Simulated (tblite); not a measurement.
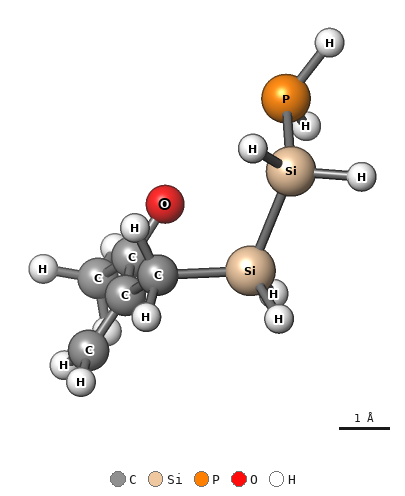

**Figure 1.** The input geometry (ball-and-stick view, seen at a tilt).

## Geometry relaxation, with input and output: C5H13OPSi2

The run: geometry relaxation of C5H13OPSi2. Method and program: GFN2-xTB geometry optimisation, gas phase (tblite 0.8.0).

It belongs to a series of runs on one base structure; here: constitutional isomer.

**Log**
```
step      E/eV     max force
  0    -742.44330    3.573
  1    -742.66588    3.518
  2    -742.86786    1.315
  3    -743.06857    1.078
  4    -743.25167    1.503
  5    -743.30795    0.924
  6    -743.34026    0.482
  7    -743.35892    0.607
  8    -743.38095    0.585
  9    -743.40612    0.325
 10    -743.42376    0.302
 11    -743.44269    0.484
 12    -743.46280    0.455
 13    -743.47860    0.233
 14    -743.48698    0.177
 15    -743.49325    0.218
 16    -743.49979    0.244
 17    -743.50644    0.231
 18    -743.51256    0.234
 19    -743.51811    0.227
 20    -743.52402    0.273
 21    -743.53158    0.334
 22    -743.54005    0.312
 23    -743.54676    0.214
 24    -743.55136    0.144
 25    -743.55493    0.150
 26    -743.55829    0.127
 27    -743.56192    0.181
 28    -743.56563    0.188
 29    -743.56923    0.128
 30    -743.57240    0.119
 31    -743.57491    0.117
 32    -743.57701    0.125
 33    -743.57918    0.124
 34    -743.58169    0.129
 35    -743.58464    0.132
 36    -743.58788    0.146
 37    -743.59093    0.135
 38    -743.59335    0.146
 39    -743.59513    0.110
 40    -743.59673    0.101
 41    -743.59873    0.152
 42    -743.60159    0.189
 43    -743.60541    0.190
 44    -743.60986    0.184
 45    -743.61511    0.154
 46    -743.62084    0.176
 47    -743.62626    0.172
 48    -743.63177    0.142
 49    -743.63730    0.145
 50    -743.64322    0.197
 51    -743.65092    0.259
 52    -743.65991    0.303
 53    -743.66788    0.233
 54    -743.67307    0.211
 55    -743.67697    0.143
 56    -743.68072    0.147
 57    -743.68590    0.148
 58    -743.69125    0.135
 59    -743.69598    0.139
 60    -743.70032    0.186
 61    -743.70544    0.217
 62    -743.71229    0.226
 63    -743.72012    0.227
 64    -743.72682    0.209
 65    -743.73169    0.169
 66    -743.73668    0.274
 67    -743.74194    0.300
 68    -743.74785    0.148
 69    -743.75091    0.127
 70    -743.75287    0.095
 71    -743.75473    0.102
 72    -743.75683    0.128
 73    -743.75901    0.122
 74    -743.76047    0.064
 75    -743.76115    0.051
 76    -743.76160    0.066
 77    -743.76203    0.076
 78    -743.76247    0.057
 79    -743.76282    0.043
 80    -743.76307    0.034
 81    -743.76332    0.036
 82    -743.76363    0.042
 83    -743.76392    0.037
 84    -743.76412    0.029
 85    -743.76426    0.027
 86    -743.76436    0.027
 87    -743.76445    0.021
 88    -743.76453    0.022
 89    -743.76461    0.023
 90    -743.76471    0.023
 91    -743.76483    0.024
 92    -743.76493    0.021
 93    -743.76502    0.021
 94    -743.76513    0.029
 95    -743.76527    0.040
 96    -743.76548    0.048
 97    -743.76569    0.045
 98    -743.76584    0.030
 99    -743.76595    0.022
100    -743.76603    0.023
101    -743.76610    0.019
102    -743.76615    0.014
103    -743.76619    0.017
104    -743.76623    0.017
105    -743.76627    0.016
106    -743.76631    0.015
107    -743.76635    0.014
108    -743.76638    0.009
```

**Trajectory as extended XYZ (Å, eV, eV/Å), 5 of the 109 frames kept, from step=0 to step=108**
```
22
Properties=species:S:1:pos:R:3:forces:R:3 step=0 energy=-742.44330
C    -2.7372   -0.6997    0.2549   -0.7490  -0.3830  -0.0150
C    -1.4836   -0.2682    0.3220   -0.0570  -0.4180   0.3920
C    -0.4030   -1.2092    0.7729   -1.0520  -0.1530   0.7630
Si    0.9129   -1.4365   -0.5324   -0.1170  -0.4880  -1.1710
Si    2.9514   -0.9338    0.2076    1.3220   0.1630   0.0280
P     3.3817    1.2290    0.1229   -0.0460   1.2840   1.1040
C    -1.2286    1.1217   -0.0362    2.9830   1.9610  -0.1380
C    -2.3364    2.0387   -0.4684   -0.7670   0.3660   0.4580
O    -0.0829    1.6287   -0.0009   -1.6510  -1.5240   0.0520
H    -3.5248   -0.0316   -0.0546   -0.1300  -0.3310   0.0440
H    -3.0183   -1.7218    0.5084    0.0720   0.4190  -0.1000
H     0.0062   -0.8880    1.7637   -0.2990  -0.2360  -0.8190
H    -0.9214   -2.1978    0.8854    0.5360   0.7600   0.3130
H     0.9561   -2.8917   -0.8749   -0.2170   0.3280   0.0000
H     0.5691   -0.7433   -1.7792   -0.1680  -0.0820   0.0100
H     3.0468   -1.4652    1.5952    0.2630   0.3420  -0.2050
H     3.9755   -1.6021   -0.6078    0.0360  -0.2530   0.1230
H     2.9505    1.8399   -1.1026    0.9310  -0.8400   0.5180
H     4.8238    1.4072    0.2663   -1.1810  -0.2950  -0.9270
H    -2.9651    1.5551   -1.2200    0.0500   0.2950   0.1150
H    -2.9485    2.2943    0.4323    0.2920  -0.2460  -0.7080
H    -1.9346    2.9937   -0.8561   -0.0500  -0.6680   0.1640
22
Properties=species:S:1:pos:R:3:forces:R:3 step=27 energy=-743.56192
C    -2.8676   -0.7631    0.2468    0.0360   0.0430   0.0580
C    -1.5997   -0.3553    0.3204    0.0120   0.0940   0.0310
C    -0.4713   -1.1997    0.7825   -0.0460   0.0010   0.0300
Si    0.8565   -1.3679   -0.5930    0.0050  -0.0080  -0.0070
Si    2.9337   -0.8016    0.2344    0.0860   0.0070   0.0100
P     3.2678    1.4069    0.3443   -0.0080   0.0360   0.0070
C    -1.1470    0.9931   -0.1018    0.0340  -0.0080  -0.1780
C    -2.1835    2.0364   -0.4243    0.0180   0.0240   0.0370
O     0.0425    1.2204   -0.2213   -0.0470  -0.0860   0.0320
H    -3.6691   -0.1275   -0.0897    0.0330  -0.0600  -0.0490
H    -3.1433   -1.7630    0.5421    0.0040   0.0440  -0.0170
H    -0.0042   -0.6967    1.6304    0.0130  -0.0350   0.0410
H    -0.8245   -2.1693    1.1177   -0.0540  -0.0650   0.0100
H     0.8299   -2.7911   -0.9816   -0.0070  -0.0630   0.0400
H     0.4372   -0.7102   -1.8280   -0.0470   0.0270  -0.1180
H     3.2041   -1.2979    1.5997   -0.0290   0.0440  -0.0610
H     3.9934   -1.4090   -0.5909   -0.0270  -0.0290   0.0120
H     3.0278    1.6352   -0.9966   -0.0570  -0.0020   0.0020
H     4.6296    1.2978    0.1213    0.0280   0.0520   0.0390
H    -2.8129    1.7019   -1.2479    0.0730  -0.0130   0.0250
H    -2.8191    2.2161    0.4372   -0.0500  -0.0150   0.0740
H    -1.6910    2.9638   -0.7034    0.0310   0.0100  -0.0200
22
Properties=species:S:1:pos:R:3:forces:R:3 step=54 energy=-743.67307
C    -2.8432   -0.6640    0.1857   -0.0700  -0.0420   0.0600
C    -1.5440   -0.3843    0.2790   -0.0680   0.0150   0.0320
C    -0.5327   -1.3523    0.7654    0.0010   0.0730   0.0600
Si    0.8017   -1.6092   -0.5914    0.0930  -0.0110  -0.0040
Si    2.7899   -0.6482    0.1102    0.0750  -0.0660   0.0590
P     2.8737    1.5810    0.3026   -0.0920  -0.0220  -0.0020
C    -0.9694    0.8880   -0.1999    0.1130   0.0260  -0.0720
C    -1.8716    2.0909   -0.2997    0.0730  -0.0480   0.0130
O     0.2107    0.9315   -0.5072   -0.2050   0.0410   0.0270
H    -3.5766   -0.0012   -0.2350    0.0190   0.0800  -0.0290
H    -3.2103   -1.6129    0.5304   -0.0850  -0.1110  -0.0170
H    -0.0301   -0.9337    1.6361    0.0120   0.0340   0.0800
H    -0.9975   -2.2861    1.0736   -0.0470   0.0460  -0.0680
H     0.9859   -3.0793   -0.6033   -0.0030   0.0280  -0.0380
H     0.1667   -1.3345   -1.8877    0.1000   0.0100  -0.0040
H     3.0948   -1.0646    1.4992   -0.0080  -0.0010  -0.0560
H     3.9247   -1.1731   -0.6674    0.0190   0.0280  -0.0470
H     2.7525    1.8990   -1.0316   -0.0170  -0.0670  -0.0670
H     4.2599    1.6253    0.2394   -0.0520   0.0270   0.0230
H    -2.4926    2.0152   -1.1960    0.1630  -0.0160   0.0530
H    -2.5391    2.1386    0.5571    0.0580   0.0380   0.0260
H    -1.2639    2.9933   -0.3610   -0.0790  -0.0600  -0.0310
22
Properties=species:S:1:pos:R:3:forces:R:3 step=81 energy=-743.76332
C    -2.8640   -0.6057    0.1577   -0.0080   0.0100  -0.0060
C    -1.5498   -0.4083    0.2645   -0.0060   0.0020  -0.0070
C    -0.5804   -1.4167    0.7585   -0.0030  -0.0030  -0.0080
Si    0.8333   -1.7232   -0.5202    0.0030   0.0250  -0.0210
Si    2.7880   -0.6292    0.0825    0.0000  -0.0120  -0.0250
P     2.4309    1.5798    0.1683    0.0120   0.0020   0.0100
C    -0.9049    0.8212   -0.2341   -0.0260  -0.0020  -0.0080
C    -1.6559    2.1178   -0.2056   -0.0170   0.0080   0.0010
O     0.2282    0.7513   -0.6777    0.0120  -0.0040  -0.0120
H    -3.5243    0.1282   -0.2707   -0.0100   0.0070   0.0010
H    -3.3187   -1.5333    0.4627    0.0240   0.0060   0.0120
H    -0.1100   -1.0383    1.6684   -0.0250   0.0000   0.0110
H    -1.0977   -2.3388    1.0115   -0.0050  -0.0050   0.0050
H     1.0522   -3.1814   -0.3974    0.0120  -0.0190  -0.0100
H     0.2876   -1.5653   -1.8740    0.0210  -0.0200   0.0210
H     3.2394   -0.9844    1.4397    0.0150   0.0100   0.0200
H     3.9310   -0.9550   -0.7864   -0.0120   0.0030  -0.0010
H     2.5595    1.7855   -1.1880    0.0030   0.0040   0.0010
H     3.7645    1.9015    0.3961    0.0000  -0.0050   0.0000
H    -2.2446    2.2052   -1.1183    0.0020  -0.0100  -0.0210
H    -2.3299    2.1674    0.6442    0.0190   0.0140   0.0260
H    -0.9447    2.9410   -0.1832   -0.0120  -0.0110   0.0110
22
Properties=species:S:1:pos:R:3:forces:R:3 step=108 energy=-743.76638
C    -2.8827   -0.5859    0.1596    0.0020   0.0020   0.0010
C    -1.5635   -0.4138    0.2418    0.0010   0.0020   0.0030
C    -0.6078   -1.4379    0.7344    0.0000   0.0010   0.0030
Si    0.8454   -1.7391   -0.5003    0.0000   0.0020   0.0020
Si    2.7877   -0.6113    0.0772   -0.0040  -0.0030  -0.0070
P     2.4094    1.5942    0.1687    0.0000   0.0050   0.0000
C    -0.9043    0.8067   -0.2601   -0.0010  -0.0020   0.0020
C    -1.6287    2.1174   -0.1945    0.0010   0.0000  -0.0050
O     0.2188    0.7206   -0.7258    0.0050  -0.0070   0.0040
H    -3.5391    0.1585   -0.2572    0.0020  -0.0020   0.0010
H    -3.3449   -1.5046    0.4792    0.0030   0.0030  -0.0020
H    -0.1664   -1.0800    1.6671   -0.0020   0.0020   0.0060
H    -1.1358   -2.3622    0.9578   -0.0050   0.0010  -0.0060
H     1.0960   -3.1885   -0.3232    0.0040  -0.0020  -0.0050
H     0.3320   -1.6429   -1.8702   -0.0030   0.0030  -0.0020
H     3.2834   -0.9469    1.4245    0.0030  -0.0040   0.0050
H     3.9110   -0.9212   -0.8224   -0.0010   0.0030   0.0050
H     2.5571    1.8102   -1.1835   -0.0010   0.0020  -0.0030
H     3.7366    1.9236    0.4179   -0.0010   0.0010  -0.0010
H    -2.2439    2.2249   -1.0876   -0.0080  -0.0030   0.0010
H    -2.2699    2.1714    0.6805    0.0060   0.0040  -0.0030
H    -0.9010    2.9260   -0.1856    0.0010  -0.0050   0.0010
```

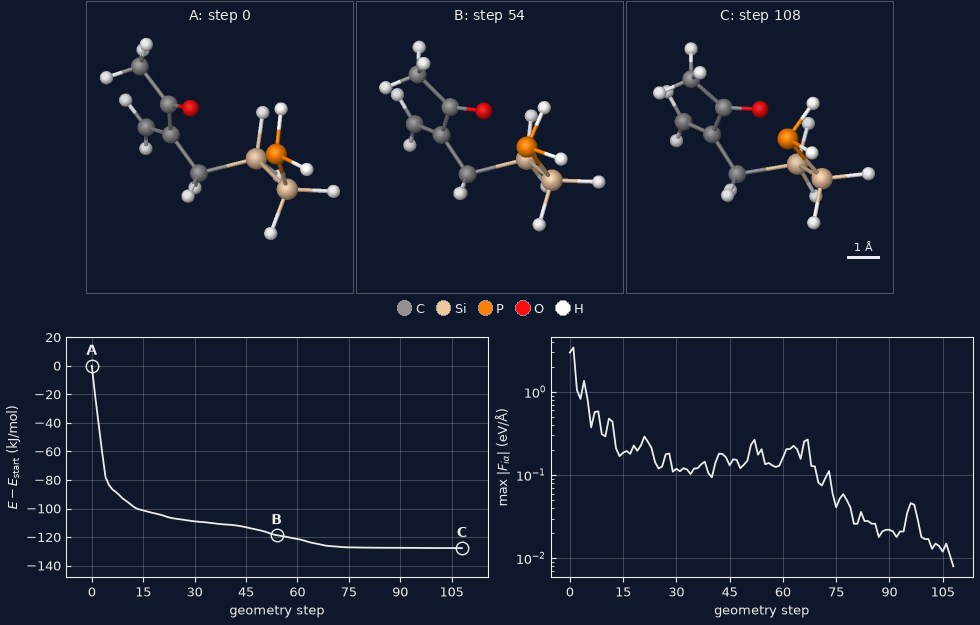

**Figure 2.** Frames of the relaxation (ball-and-stick view, seen at a tilt) above the curves, on which the letters mark them (steps are counted from 0).

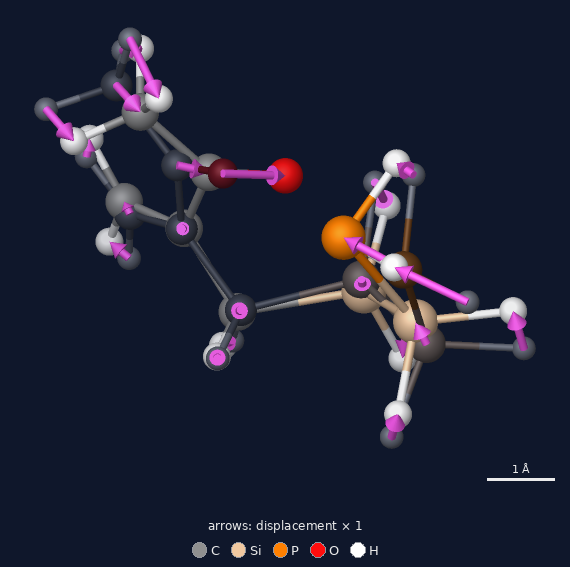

**Figure 3.** Start (faint) and end (solid) with the displacements as pink arrows, at true length (ball-and-stick view, seen at a tilt). The two geometries are laid on each other by the best rigid fit. The largest moves after the best rigid fit, 1.23 Å, are those of H19 and H22. By element the largest moves are H 1.23 Å, O 1.20 Å, P 1.05 Å, C 0.76 Å, Si 0.39 Å. Among the contacts that change: Si4–Si5 2.226 → 2.319 Å, P6–H19 1.460 → 1.390 Å, C3–Si4 1.867 → 1.931 Å, P6–H18 1.436 → 1.377 Å. Among the angles that change: Si5–P6–H18 113.0° → 95.5°, H18–P6–H19 109.2° → 92.1°, Si5–P6–H19 108.0° → 94.6°. Over 108 geometry steps the energy falls by 127.7 kJ/mol. Largest force component: 3 eV/Å at the start, 0.008 eV/Å at the end. (Atoms are counted from 1 in the order of the input.)

This output came from the following input.

**Input file**
```
{"job": {"kind": "relax", "xc": "GFN2-xTB", "basis": "xTB"}, "charge": 0, "multiplicity": 1}
C     -2.737200    -0.699700     0.254900
C     -1.483600    -0.268200     0.322000
C     -0.403000    -1.209200     0.772900
Si     0.912900    -1.436500    -0.532400
Si     2.951400    -0.933800     0.207600
P      3.381700     1.229000     0.122900
C     -1.228600     1.121700    -0.036200
C     -2.336400     2.038700    -0.468400
O     -0.082900     1.628700    -0.000900
H     -3.524800    -0.031600    -0.054600
H     -3.018300    -1.721800     0.508400
H      0.006200    -0.888000     1.763700
H     -0.921400    -2.197800     0.885400
H      0.956100    -2.891700    -0.874900
H      0.569100    -0.743300    -1.779200
H      3.046800    -1.465200     1.595200
H      3.975500    -1.602100    -0.607800
H      2.950500     1.839900    -1.102600
H      4.823800     1.407200     0.266300
H     -2.965100     1.555100    -1.220000
H     -2.948500     2.294300     0.432300
H     -1.934600     2.993700    -0.856100
```

The first line tells a small driver script what to run in tblite; the rest is the geometry in Å.

Launched with:
```bash
OMP_NUM_THREADS=1 python <driver script> task.json out
```

**Summary**

| quantity | value |
| --- | --- |
| outcome | converged |
| total energy | −743.7664 eV |
| hardware | 1 CPU thread, shared host |
| wall time | 2.2 s |
| peak memory | 0.18 GiB |

Hardware used: one thread of Arm Neoverse N1. The machine was shared with other jobs.
